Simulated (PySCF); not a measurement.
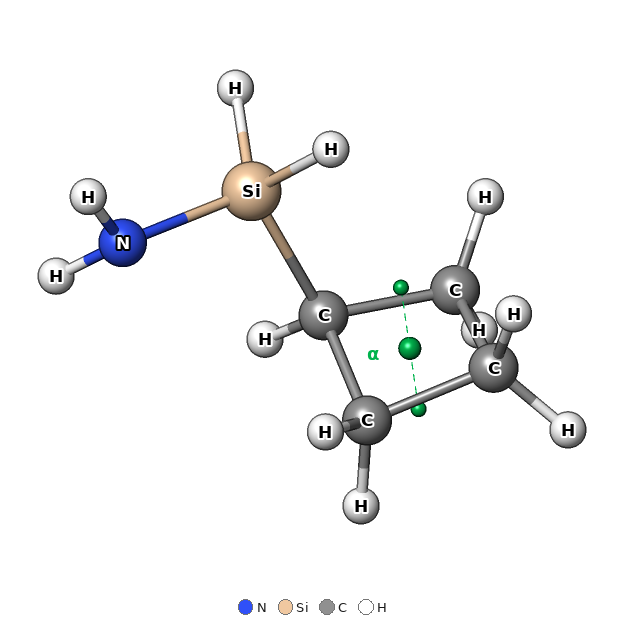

The small points mark where nucleus-independent chemical shifts (NICS) were computed: at the centre of each lettered ring and 1 Å above and below it. The computed structure is the end point of a PBE0-D3(BJ)/def2-SVP optimisation. No frequency run is at hand to confirm it as a minimum. Properties computed with GIAO PBE/pcSseg-1 NMR shielding, non-relativistic, gas phase (PySCF 2.14.0).

Give NICS(0), NICS(1) and the out-of-plane component NICS(1)zz for each ring (means of the two sides).

| ring | members | NICS(0) | NICS(1) | NICS(1)zz |
| --- | --- | --- | --- | --- |
| α | C4 | −0.3 | −0.3 | 3.7 |

Values in ppm.

Run time: the PBE/pcSseg-1 NMR shielding run behind this (17 atoms in its input) took 43 s on one thread (processor not recorded).
